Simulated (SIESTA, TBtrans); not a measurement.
# Transport through 3 atomic layers of Ge(001) between NiSi2(001) leads (relaxed at zero bias, lead layers held), part 2 of 3

Which level of theory is enough for the transmission of 3 atomic layers of Ge(001) between NiSi2(001) leads (relaxed at zero bias, lead layers held)? The current runs along the third cell vector; the first and last atoms are layers of the leads.

SIESTA 5.4.2 and TBtrans 5.4.2; PBE, numerical atomic orbitals (DZP), PseudoDojo norm-conserving files converted to PSML; other levels are named step by step (the session's first sound run).

So far. Step 2 (Relaxation with the leads held): The path lists 10 of the run's 15 geometries, picked evenly, with step numbers rebuilt afterwards that can be off by one. From the first geometry to the last the energy changes by -0.774 eV. Step 3 (The electrode): SIESTA lists orbital radii in bohr. The longest on the lead's atoms, 6.84 bohr, is 3.62 Å, so two such orbitals overlap up to 7.24 Å; the nearest atoms of layers two apart are 12.39 Å apart.

## (4) Self-consistent junction, 0 V, case PBE, DZP, periodic

This step: PBE, numerical atomic orbitals (DZP), PseudoDojo norm-conserving files converted to PSML; periodic run of the junction (SIESTA 5.4.2).

System of this step: 3 atomic layers of Ge(001) between NiSi2(001) leads as built, then relaxed. The cell holds 41 atoms: 12 Ni, 26 Si and 3 Ge. Its edges and angles: a = 3.847 Å, b = 3.847 Å, c = 38.584 Å, α = 90.0°, β = 90.0°, γ = 90.0°. Regions: left electrode layer, 12 atoms (4 Ni and 8 Si); scattering region, 17 atoms (4 Ni, 10 Si and 3 Ge); right electrode layer, 12 atoms (4 Ni and 8 Si). The structure's axis is c.

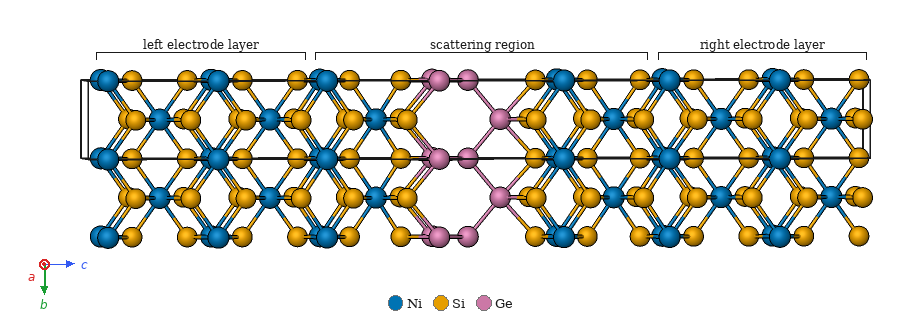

The cell of this step (nickel blue, silicon orange, germanium pink). 1×2×1 cells are drawn. Some periodic images of atoms are drawn too.

The junction runs as a periodic cell, and its Hamiltonian is saved for the transmission.

File DEV.fdf:

```
SystemLabel DEV
NumberOfAtoms 41
NumberOfSpecies 3
%block ChemicalSpeciesLabel
  1 28 Ni
  2 14 Si
  3 32 Ge
%endblock ChemicalSpeciesLabel
LatticeConstant 1.0 Ang
%block LatticeVectors
  3.846661 0.000000 0.000000
  0.000000 3.846661 0.000000
  0.000000 0.000000 38.584000
%endblock LatticeVectors
AtomicCoordinatesFormat Ang
%block AtomicCoordinatesAndAtomicSpecies
  0.000000 0.000000 0.680000 1
  1.923330 0.000000 2.040000 2
  0.000000 1.923330 2.040000 2
  1.923330 1.923330 3.400000 1
  1.923330 0.000000 4.760000 2
  0.000000 1.923330 4.760000 2
  0.000000 0.000000 6.120000 1
  1.923330 0.000000 7.480000 2
  0.000000 1.923330 7.480000 2
  1.923330 1.923330 8.840000 1
  1.923330 0.000000 10.200000 2
  0.000000 1.923330 10.200000 2
  -0.000002 -0.000002 11.482782 1
  1.923330 -0.000002 12.769341 2
  -0.000002 1.923333 12.784280 2
  1.923329 1.923328 14.074036 1
  1.923333 -0.000001 15.301713 2
  -0.000001 1.923334 15.438019 2
  0.000018 0.000015 17.018815 3
  1.923345 -0.000063 18.610722 3
  1.923171 1.923265 20.205251 3
  1.923338 -0.000027 21.938548 2
  -0.000112 1.923332 21.798682 2
  0.000009 0.000002 23.172951 1
  1.923331 0.000002 24.500791 2
  0.000006 1.923331 24.487697 2
  1.923332 1.923331 25.803086 1
  1.923332 0.000000 27.102020 2
  -0.000001 1.923331 27.106670 2
  0.000000 0.000000 28.384000 1
  1.923330 0.000000 29.744000 2
  0.000000 1.923330 29.744000 2
  1.923330 1.923330 31.104000 1
  1.923330 0.000000 32.464000 2
  0.000000 1.923330 32.464000 2
  0.000000 0.000000 33.824000 1
  1.923330 0.000000 35.184000 2
  0.000000 1.923330 35.184000 2
  1.923330 1.923330 36.544000 1
  1.923330 0.000000 37.904000 2
  0.000000 1.923330 37.904000 2
%endblock AtomicCoordinatesAndAtomicSpecies
XC.Functional GGA
XC.Authors PBE
PAO.BasisSize DZP
PAO.EnergyShift 0.01 Ry
PAO.SplitNorm 0.15
Mesh.Cutoff 300 Ry
ElectronicTemperature 300 K
Spin non-polarized
MaxSCFIterations 200
SCF.MustConverge true
SCF.DM.Tolerance 0.0001
SCF.H.Tolerance 0.001 eV
SCF.Mixer.Method Pulay
SCF.Mixer.Weight 0.05
SCF.Mixer.History 10
WriteMullikenPop 1
%block kgrid.MonkhorstPack
  8 0 0 0.0
  0 8 0 0.0
  0 0 2 0.0
%endblock kgrid.MonkhorstPack
%block TS.Elecs
  Left
  Right
%endblock TS.Elecs
%block TS.Elec.Left
  HS ELEC.TSHS
  DM-init bulk
  chemical-potential Left
  semi-inf-direction -A3
  electrode-position 1
  bulk true
  Eta 0.0001 eV
  Out-of-core true
  tbt.Out-of-core false
%endblock TS.Elec.Left
%block TS.Elec.Right
  HS ELEC.TSHS
  DM-init bulk
  chemical-potential Right
  semi-inf-direction +A3
  electrode-position end -1
  bulk true
  Eta 0.0001 eV
  Out-of-core true
  tbt.Out-of-core false
%endblock TS.Elec.Right
%block TS.ChemPots
  Left
  Right
%endblock TS.ChemPots
%block TS.ChemPot.Left
  mu V/2
  contour.eq
    begin
      C-Left
      T-Left
    end
%endblock TS.ChemPot.Left
%block TS.Contour.C-Left
  part circle
  from -130.0 eV + V/2 to -10 kT + V/2
  points 40
  method g-legendre
%endblock TS.Contour.C-Left
%block TS.Contour.T-Left
  part tail
  from prev to inf
  points 10
  method g-fermi
%endblock TS.Contour.T-Left
%block TS.ChemPot.Right
  mu -V/2
  contour.eq
    begin
      C-Right
      T-Right
    end
%endblock TS.ChemPot.Right
%block TS.Contour.C-Right
  part circle
  from -130.0 eV - V/2 to -10 kT - V/2
  points 40
  method g-legendre
%endblock TS.Contour.C-Right
%block TS.Contour.T-Right
  part tail
  from prev to inf
  points 10
  method g-fermi
%endblock TS.Contour.T-Right
TS.Elecs.Neglect.Principal true
TS.Contours.Eq.Pole 2.5 eV
%block TS.Contours.nEq
  neq
%endblock TS.Contours.nEq
%block TS.Contour.nEq.neq
  part line
  from -|V|/2 - 5 kT to |V|/2 + 5 kT
  delta 0.02 eV
  method mid-rule
%endblock TS.Contour.nEq.neq
Diag.ParallelOverK true
SaveElectrostaticPotential true
DM.UseSaveDM true
SolutionMethod diagon
TS.HS.Save true
```

Run with:

```sh
$ OMP_NUM_THREADS=1 mpirun -n 4 siesta DEV.fdf > periodic.scf0.out
```

What it wrote:

```text
[set-up: chosen lines alone; mixer, timer, moment and ruler lines and repeats of a warning are left out throughout]
                           *  WELCOME TO SIESTA  *
reinit: Reading from file DEV.fdf
reinit: System Label: DEV
Semicore shell(s) with  8 electrons included in the valence for Ni
Semicore shell(s) with 10 electrons included in the valence for Ge
# WARNING: This information might be incomplete!
siesta: System type = bulk
initatomlists: Number of atoms, orbitals, and projectors:     41   620   738
redata: Spin configuration                          = none
redata: Mesh Cutoff                                 =   300.0000 Ry
redata: Max. number of SCF Iter                     =      200
Total number of electrons:   362.000000
siesta: k-grid: Number of k-points = 77
Attempting to read DM from file... Failed...
InitMesh: MESH = 48 x 48 x 432 = 995328
InitMesh: Mesh cutoff (required, used) =   300.000   346.462 Ry
[...]
iscf     Eharris(eV)        E_KS(eV)     FreeEng(eV)     dDmax    Ef(eV) dHmax(eV)
   scf:    1   -63548.519163   -64610.707919   -64610.729467  1.608860 -2.485691 76.665111
   scf:    2   -56547.467790   -62328.630316   -62328.669732  0.646330 -3.261673360.332686
   scf:    3   -64751.158913   -64952.960674   -64952.987139  0.586667 -2.854738 43.453943
   scf:    4   -65039.516468   -65008.824948   -65008.851469  0.125563 -3.039608 31.387230
   scf:    5   -64988.007908   -65017.198222   -65017.223595  0.072275 -3.166102 39.063819
   scf:    6   -65046.460627   -65049.008945   -65049.031143  0.093903 -3.470673 25.851310
   scf:    7   -65065.254753   -65061.251967   -65061.277468  0.046431 -3.600420  6.986741
   scf:    8   -65062.497007   -65062.178166   -65062.206199  0.011348 -3.624300  2.413008
   scf:    9   -65062.157167   -65062.293806   -65062.323413  0.012610 -3.635661  2.596862
   scf:   10   -65062.334118   -65062.385955   -65062.416245  0.028801 -3.649967  2.873030
   scf:   11   -65062.288652   -65062.598276   -65062.627388  0.022029 -3.649854  2.717940
   scf:   12   -65062.826656   -65062.760569   -65062.791369  0.022412 -3.656125  1.278606
   scf:   13   -65062.803820   -65062.796417   -65062.827654  0.006702 -3.663450  0.234718
   scf:   14   -65062.812303   -65062.805386   -65062.836811  0.009522 -3.666225  0.234123
   scf:   15   -65062.808092   -65062.806908   -65062.838471  0.002832 -3.666515  0.129433
   scf:   16   -65062.808832   -65062.808021   -65062.839620  0.002794 -3.666554  0.109298
   scf:   17   -65062.808895   -65062.808606   -65062.840340  0.003095 -3.667136  0.046067
   scf:   18   -65062.808795   -65062.808724   -65062.840460  0.000891 -3.667221  0.030715
   scf:   19   -65062.808809   -65062.808769   -65062.840510  0.000325 -3.667118  0.026240
   scf:   20   -65062.808854   -65062.808814   -65062.840554  0.000361 -3.666879  0.018575
   scf:   21   -65062.808865   -65062.808841   -65062.840573  0.000198 -3.666706  0.018190
   scf:   22   -65062.808883   -65062.808863   -65062.840586  0.000180 -3.666496  0.014239
   scf:   23   -65062.808899   -65062.808882   -65062.840592  0.000253 -3.666303  0.010655
   scf:   24   -65062.808888   -65062.808885   -65062.840594  0.000053 -3.666278  0.008317
   scf:   25   -65062.808889   -65062.808887   -65062.840595  0.000075 -3.666232  0.004547
   scf:   26   -65062.808891   -65062.808889   -65062.840596  0.000085 -3.666225  0.001617
   scf:   27   -65062.808892   -65062.808891   -65062.840596  0.000039 -3.666217  0.001083
   scf:   28   -65062.808893   -65062.808892   -65062.840597  0.000016 -3.666205  0.000879
SCF Convergence by DM+H criterion
max |DM_out - DM_in|         :     0.0000157419
max |H_out - H_in|      (eV) :     0.0008788669
SCF cycle converged after 28 iterations
[...]
siesta: E_KS(eV) =           -65062.8089
[...]
Max    0.672018    constrained
[...]
siesta: Final energy (eV):
siesta:  Band Struct. =  -10456.479591
siesta:       Kinetic =   32417.516790
siesta:       Hartree =   27303.532440
siesta:         Edftu =       0.000000
siesta:       Eso     =       0.000000
siesta:    Ext. field =       0.000000
siesta:         Exch. =   -9309.321861
siesta:         Corr. =    -603.371356
siesta:     Bulk bias =       0.000000
siesta:   Exch.-corr. =   -9912.693217
siesta:  Ion-electron =  -87843.197402
siesta:       Ion-ion =  -27027.967502
siesta:       Ekinion =       0.000000
siesta: D3 dispersion =       0.000000
siesta:         Total =  -65062.808892
siesta:         Fermi =      -3.666205
[...]
WARNING: BASIS_ENTHALPY and BASIS_HARRIS_ENTHALPY files are deprecated. They will be removed in future releases.
[...]
Job completed
Job completed
```

It took 16 min on 4 MPI ranks of Intel Xeon Platinum 8259CL at 2.50GHz (Skylake/Cascade Lake), shared host; peak memory 1.9 GiB.

Numbers from this step:

```
free energy  : -65062.8406 eV
Fermi energy : -3.666 eV
orbitals     : 620
lead step    : -0.04928 eV
```

This run is periodic; the leads' self-energies come in only at the next step. Counted from each run's Fermi level, the end layer's on-site energies lie 0.049 eV from those of the bulk electrode, a small step on average.

## (5) Transmission at zero bias, case PBE, DZP, periodic

This step: PBE, numerical atomic orbitals (DZP), PseudoDojo norm-conserving files converted to PSML; Hamiltonian of the periodic cell between leads' self-energies (TBtrans 5.4.2).

With the Hamiltonian fixed, the transmission follows on an energy grid along the real axis; no further self-consistency is needed.

File TBT.fdf:

```
TS.Voltage 0 eV
TBT.HS DEV.TSHS
%block TBT.k
  14 0 0 0.0
  0 14 0 0.0
  0 0 1 0.0
%endblock TBT.k
%block TBT.Contour.line
  from -1.02 eV to 1.02 eV
  delta 0.04 eV
  method mid-rule
%endblock TBT.Contour.line
TBT.T.Bulk true
TBT.DOS.Gf true
TBT.T.Eig 0
TBT.Elecs.Eta 0.0001 eV
%include DEV.fdf
```

Run with:

```sh
$ OMP_NUM_THREADS=1 mpirun -n 4 tbtrans TBT.fdf > periodic.tbt0.out
```

What it wrote:

```text
[set-up: chosen lines alone; mixer, timer, moment and ruler lines and repeats of a warning are left out throughout]
                           *  WELCOME TO TBtrans  *
reinit: Reading from file TBT.fdf
reinit: System Label: DEV
tbt: Number of transport k-points = 100
tbt: Electronic temperature (reference)             =  300.0000 K
tbt: No applied bias
tbt:           >> Electrodes <<
tbt: >> Left
tbt:   Chemical shift                               =    0.000000 eV
tbt:   Electronic temperature                       =  300.000000 K
tbt:   Electrode self-energy imaginary Eta          =  0.1000E-03 eV
tbt: >> Right
tbt:   Chemical shift                               =    0.000000 eV
tbt:   Electronic temperature                       =  300.000000 K
tbt:   Electrode self-energy imaginary Eta          =  0.1000E-03 eV
ts:              >> TBtrans contour <<
 Left principal cell is perfect!
 Right principal cell is perfect!
Region (17): [A]-device
  [ 13 -- 29 ]
  [ 1 -- 12 ]
  [ 13 -- 19 ]
  [ 30 -- 41 ]
  [ 22 -- 29 ]
Region (3): [TRI] device region
tbt: [memory] sum of electrode and sparse: 25.015 MB
tbt: Estimated file size of DEV.TBT.nc: 12.131 MB
[...]
Currents (ensure entire Fermi function window):
Left -> Right, V [V] / I [A]:  0.00000     V /  0.00000     A
Left -> Right, V [V] / P [W]:  0.00000     V /  0.00000     W
```

Run time: 15 min. Hardware: 4 MPI ranks; peak memory 0.34 GiB.

This step gave:

```yaml
transmission_at_the_fermi_level: 0.4038
open_channels_of_the_lead: 0.9840
conductance: 0.3907 G₀
conductance_per_area: 2.05e14 S/m²
```

One spin. Table of transmission by energy, zero at the Fermi level:

```tsv
energy (eV)	transmission
-1.000	0.454
-0.880	0.483
-0.840	0.489
-0.760	0.436
-0.640	0.422
-0.520	0.371
-0.400	0.282
-0.280	0.271
-0.160	0.395
-0.040	0.368
0.000	0.404
0.040	0.393
0.160	0.506
0.280	0.473
0.400	0.535
0.520	0.540
0.640	0.541
0.760	0.608
0.880	0.734
0.960	0.833
1.000	0.759
```

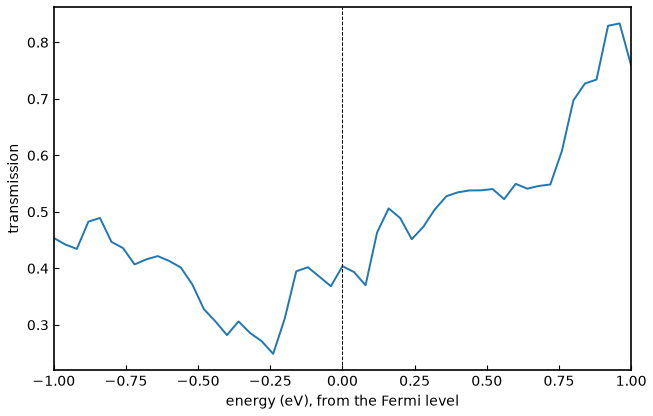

Transmission, plotted against energy.

At the mean Fermi level; k in fractions of b1, b2. Transmission by k, the first 40 of 100 rows:

```tsv
k1	k2	weight	t
-0.4286	0	0.0102	1.34e-9
-0.3571	0	0.0102	3.89e-4
-0.2857	0	0.0102	0.1965
-0.2143	0	0.0102	1.312
-0.1429	0	0.0102	1.26
-0.07143	0	0.0102	1.447
0	0	0.005102	1.869
0.5	0	0.005102	4.08e-10
-0.4286	0.07143	0.0102	9.09e-11
-0.3571	0.07143	0.0102	1.69e-9
-0.2857	0.07143	0.0102	0.9073
-0.2143	0.07143	0.0102	0.3452
-0.1429	0.07143	0.0102	0.8112
-0.07143	0.07143	0.0102	1.408
0	0.07143	0.0102	1.408
0.07143	0.07143	0.0102	1.408
0.1429	0.07143	0.0102	0.8112
0.2143	0.07143	0.0102	0.3452
0.2857	0.07143	0.0102	0.9073
0.3571	0.07143	0.0102	1.69e-9
0.4286	0.07143	0.0102	9.09e-11
0.5	0.07143	0.0102	5.11e-11
-0.4286	0.1429	0.0102	1.09e-8
-0.3571	0.1429	0.0102	5.61e-8
-0.2857	0.1429	0.0102	1.72e-8
-0.2143	0.1429	0.0102	0.6809
-0.1429	0.1429	0.0102	0.8627
-0.07143	0.1429	0.0102	0.7994
0	0.1429	0.0102	1.095
0.07143	0.1429	0.0102	0.7994
0.1429	0.1429	0.0102	0.8627
0.2143	0.1429	0.0102	0.6809
0.2857	0.1429	0.0102	1.72e-8
0.3571	0.1429	0.0102	5.61e-8
0.4286	0.1429	0.0102	1.09e-8
0.5	0.1429	0.0102	3.80e-9
-0.4286	0.2143	0.0102	1.07e-8
-0.3571	0.2143	0.0102	0.9984
-0.2857	0.2143	0.0102	0.5355
-0.2143	0.2143	0.0102	0.2689
```

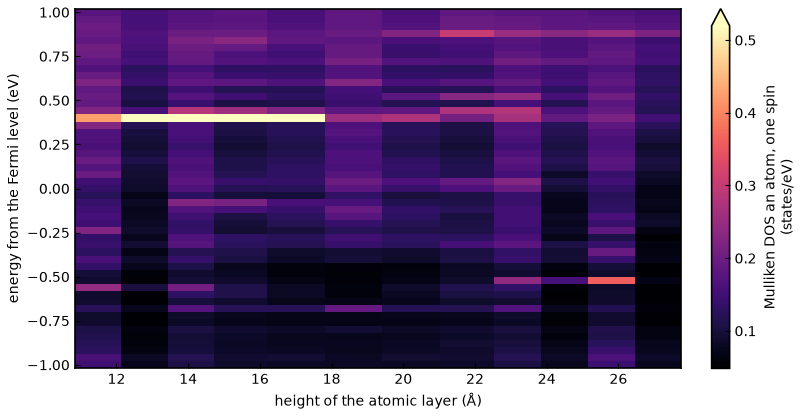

Mulliken DOS an atom, one spin over height of the atomic layer and energy from the Fermi level.

One spin. Open channels of the lead against energy, zero at the Fermi level:

```tsv
energy (eV)	open channels of the lead
-1.000	1.24
-0.920	1.12
-0.800	0.994
-0.720	0.872
-0.600	0.954
-0.520	0.933
-0.400	0.901
-0.320	0.894
-0.200	0.923
-0.120	0.923
0.000	0.984
0.120	1.17
0.200	1.35
0.320	1.37
0.400	1.42
0.480	1.43
0.600	1.53
0.720	1.56
0.800	1.82
0.880	1.86
1.000	1.90
```

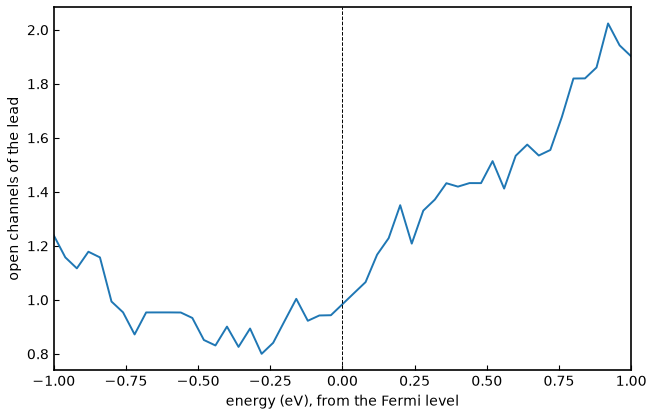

Open channels of the lead, plotted against energy.

One spin; device region. The density of states, device by energy, zero at the Fermi level; read off at these points:

```tsv
energy (eV)	density of states, device (states/eV)
-1.000	1.52
-0.880	1.43
-0.760	1.13
-0.680	1.90
-0.640	1.24
-0.520	1.87
-0.400	1.77
-0.280	1.87
-0.160	1.94
-0.040	1.67
0.000	2.13
0.040	2.41
0.160	2.24
0.280	2.04
0.400	9.58
0.520	2.83
0.640	2.52
0.760	2.79
0.880	3.73
1.000	2.91
```

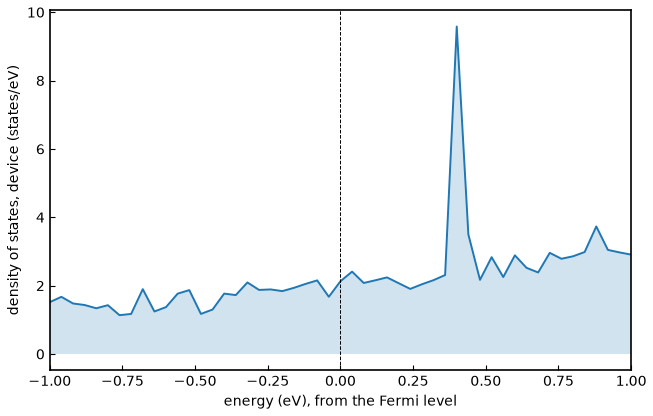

Density of states, device, plotted against energy.

The conductance is 0.391 G0. By hand: With G0 = 2e²/h = 77.48 µS, G = 0.391 × 77.48 µS = 30.3 µS, a resistance of 33.0 kΩ a cell. Per area that is a resistance of 0.00489 Ω µm², or 2.96 fΩ m² once the contact resistance of the lead's 0.9904 channels (thermal mean) is taken off.

(Part 2 of 3 ends here.)

[Logs are printed without paths, hosts, clocks, repeated set-up lines and the standing remarks that a program may print on its own settings, such as how far it seeks lower states.]

[Hosts, paths, dates, database ids (printed as entryN), source tags and the programs' standing remarks are cut or masked in the printed files.]

[The hand estimate by Mott's formula is printed only where it lies within 25 % of the full integral.]
